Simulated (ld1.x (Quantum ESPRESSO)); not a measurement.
# Pseudopotential generation for samarium: TM, PBE

Do these settings give a usable potential? It is generated, then checked for transferability, scattering, ghosts and hardness.

The numbers are computed with ld1.x (Quantum ESPRESSO) 7.5 (PBE, scalar-relativistic, spin-unpolarised reference atom).

### 1 The design

The settings as typed:

```json
{"element": "samarium (Sm, Z = 62)", "type": "norm-conserving Troullier–Martins (Kleinman–Bylander form)", "frozen core": "[Xe]", "valence charge": "8", "reference configuration": "4f5.5 5d0.5 6s2 6p0", "partial waves": "6p (bound, empty): rc 3.15 bohr; 5d (bound): rc 3.65 bohr; 4f (bound): rc 1.60 bohr; 6s (bound): rc 3.05 bohr", "local potential": "the s channel", "core correction": "Bessel-smoothed model core, default radius (core density twice the valence density)"}
```

### 2 The generation run

Input file Sm.in:

```
 &input
   title='Sm', zed=62., rel=1, dft='PBE', iswitch=3,
   config='[Xe] 4f5.5 5d0.5 6s2 6p0',
   nld=4, rlderiv=3.95, eminld=-2.0, emaxld=5.0, deld=0.02
 /
 &inputp
   pseudotype=2, tm=.true., lloc=0,
   nlcc=.true., new_core_ps=.true.,
   file_pseudopw='Sm.UPF', file_wfcaegen='ae.wfc', file_wfcncgen='nc.wfc', file_beta='beta', file_chi='chi'
 /
4
6P  2  1   0.00   0.00  3.15  3.15  0.0
5D  3  2   0.50   0.00  3.65  3.65  0.0
4F  4  3   5.50   0.00  1.60  1.60  0.0
6S  1  0   2.00   0.00  3.05  3.05  0.0
 &test
   configts(1)='4f5.5 5d0.5 6s2 6p0'
 /
```

Run with:

```console
ld1.x < Sm.in > Sm.out
```

Output in Sm.out (without the banner and most projector matrices):

```text
     Program LD1 v.7.5
     --------------------------- All-electron run ----------------------------

     Sm
     scalar relativistic calculation

     atomic number is 62.00
     dft =PBE   lsd =0 sic =0 latt =0  beta=0.20 tr2=1.0E-14
     Exchange-correlation= PBE
                           (   1   4   3   4   0   0   0)
     mesh =1259 r(mesh) =  99.27220 a.u. xmin = -7.00 dx = 0.01250
     1 Ry =  13.60569312 eV, c = 137.03599908

     n l     nl                  e(Ry)          e(Ha)          e(eV)
     1 0     1S 1( 2.00)     -3431.1493     -1715.5746    -46683.1643
     2 0     2S 1( 2.00)      -560.8771      -280.4385     -7631.1217
     2 1     2P 1( 6.00)      -500.3130      -250.1565     -6807.1054
     3 0     3S 1( 2.00)      -123.0956       -61.5478     -1674.8011
     3 1     3P 1( 6.00)      -104.1662       -52.0831     -1417.2535
     4 0     4S 1( 2.00)       -24.6553       -12.3276      -335.4522
     4 1     4P 1( 6.00)       -18.4309        -9.2155      -250.7658
     3 2     3D 1(10.00)       -78.5512       -39.2756     -1068.7430
     5 0     5S 1( 2.00)        -3.3062        -1.6531       -44.9827
     5 1     5P 1( 6.00)        -1.8094        -0.9047       -24.6185
     4 2     4D 1(10.00)        -9.6997        -4.8498      -131.9707
     4 3     4F 1( 5.50)        -0.3736        -0.1868        -5.0826
     5 2     5D 1( 0.50)        -0.1628        -0.0814        -2.2149
     6 0     6S 1( 2.00)        -0.2802        -0.1401        -3.8123
     6 1     6P 1( 0.00)        -0.0947        -0.0473        -1.2885

     final scf error:  5.5E-16 reached in  30 iterations

     Etot =  -20854.365339 Ry,  -10427.182669 Ha, -283738.095076 eV

     Ekin =   22293.848194 Ry,   11146.924097 Ha,  303323.257057 eV
     Encl =  -50756.937732 Ry,  -25378.468866 Ha, -690583.318641 eV
     Eh   =    8078.902704 Ry,    4039.451352 Ha,  109919.070957 eV
     Exc  =    -470.178505 Ry,    -235.089252 Ha,   -6397.104450 eV

     normalization and overlap integrals

     s(1S/1S) =  1.000000  <r> =   0.0227  <r2> =    0.0007  r(max) =   0.0144
     s(2S/2S) =  1.000000  <r> =   0.0970  <r2> =    0.0111  r(max) =   0.0819
     s(2P/2P) =  1.000000  <r> =   0.0855  <r2> =    0.0089  r(max) =   0.0662
     s(3S/3S) =  1.000000  <r> =   0.2549  <r2> =    0.0742  r(max) =   0.2341
     s(3P/3P) =  1.000000  <r> =   0.2533  <r2> =    0.0744  r(max) =   0.2283
     s(4S/4S) =  1.000000  <r> =   0.5788  <r2> =    0.3780  r(max) =   0.5408
     s(4P/4P) =  1.000000  <r> =   0.6126  <r2> =    0.4268  r(max) =   0.5615
     s(3D/3D) =  1.000000  <r> =   0.2310  <r2> =    0.0627  r(max) =   0.1869
     s(5S/5S) =  1.000000  <r> =   1.3990  <r2> =    2.2017  r(max) =   1.2497
     s(5P/5P) =  1.000000  <r> =   1.6401  <r2> =    3.0585  r(max) =   1.4160
     s(4D/4D) =  1.000000  <r> =   0.6692  <r2> =    0.5196  r(max) =   0.5903
     s(4F/4F) =  1.000000  <r> =   0.9653  <r2> =    1.2624  r(max) =   0.6129
     s(5D/5D) =  1.000000  <r> =   3.0671  <r2> =   11.7132  r(max) =   2.0862
     s(6S/6S) =  1.000000  <r> =   4.2017  <r2> =   20.0569  r(max) =   3.5711
     s(6P/6P) =  1.000000  <r> =   5.8749  <r2> =   39.7605  r(max) =   4.8204

     ------------------------ End of All-electron run ------------------------

     --------------------- Generating NC pseudopotential ---------------------

      Generating local pot.: lloc=0, matching radius rcloc =   3.0500

      Computing core charge for nlcc:

       r > 2.45 : true rho core
      Core charge pseudized with two Bessel functions
      Integrated core pseudo-charge :   9.29

      Wfc   6P  rcut= 3.151  Using Troullier-Martins method

      Wfc   5D  rcut= 3.661  Using Troullier-Martins method

      Wfc   4F  rcut= 1.605  Using Troullier-Martins method

     ------------------- End of pseudopotential generation -------------------

     [... the all-electron block is printed once more ...]


     Computing logarithmic derivative in   3.97147
     Computing logarithmic derivative in   3.97147
     Computing the partial wave expansion
       no projector for channel:   0
     R is outside the sphere for l=    1 j= 0.00
     R is outside the sphere for l=    2 j= 0.00
     R is outside the sphere for l=    3 j= 0.00

     ---------------------- Testing the pseudopotential ----------------------

     Sm
     scalar relativistic calculation

     atomic number is 62.00   valence charge is  8.00
     dft =PBE   lsd =0 sic =0 latt =0  beta=0.20 tr2=1.0E-14
     mesh =1259 r(mesh) =  99.27220 xmin = -7.00 dx = 0.01250

     n l     nl             e AE (Ry)        e PS (Ry)    De AE-PS (Ry)
     4 3     4F   1( 5.50)       -0.37356       -0.37356       -0.00000
     3 2     5D   1( 0.50)       -0.16279       -0.16279       -0.00000
     1 0     6S   1( 2.00)       -0.28020       -0.28020       -0.00000
     2 1     6P   1( 0.00)       -0.09470       -0.09470       -0.00000

     eps = 8.1E-15  iter = 12

     Etot =  -20854.365339 Ry,  -10427.182669 Ha, -283738.095076 eV
     Etotps =   -47.632149 Ry,     -23.816074 Ha,    -648.068396 eV

     Ekin =     122.758886 Ry,      61.379443 Ha,    1670.219728 eV
     Encl =     -57.476426 Ry,     -28.738213 Ha,    -782.006611 eV
     Ehrt =      36.719424 Ry,      18.359712 Ha,     499.593214 eV
     Ecxc =     -20.761553 Ry,     -10.380776 Ha,    -282.475314 eV
     (Ecc =      -9.515123 Ry,      -4.757562 Ha,    -129.459846 eV)
     Epseu=    -128.872480 Ry,     -64.436240 Ha,   -1753.399413 eV

     ---------------------- End of pseudopotential test ----------------------
```

It took 5.2 s on 1 thread of Neoverse-V1, shared host. (Generation and the later configuration tests together.)

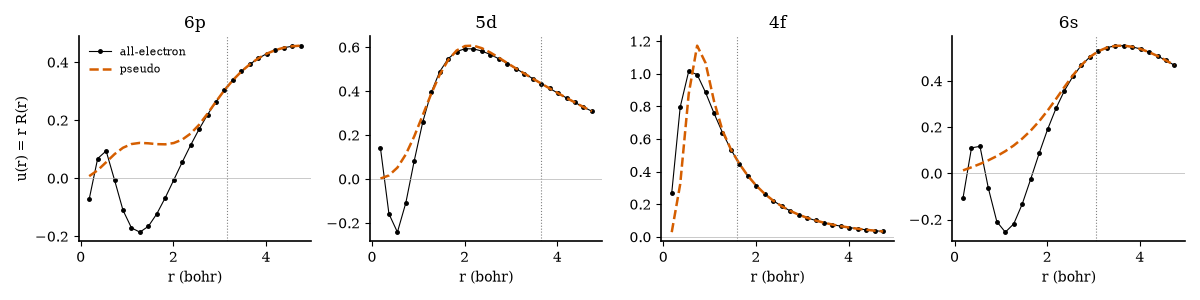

All-electron and pseudo partial waves (6p, 5d, 4f, 6s), with the matching radii dotted. The curves join 26 sampled radii, too few to resolve the innermost nodes.

(Continued in part 2 of 2.)
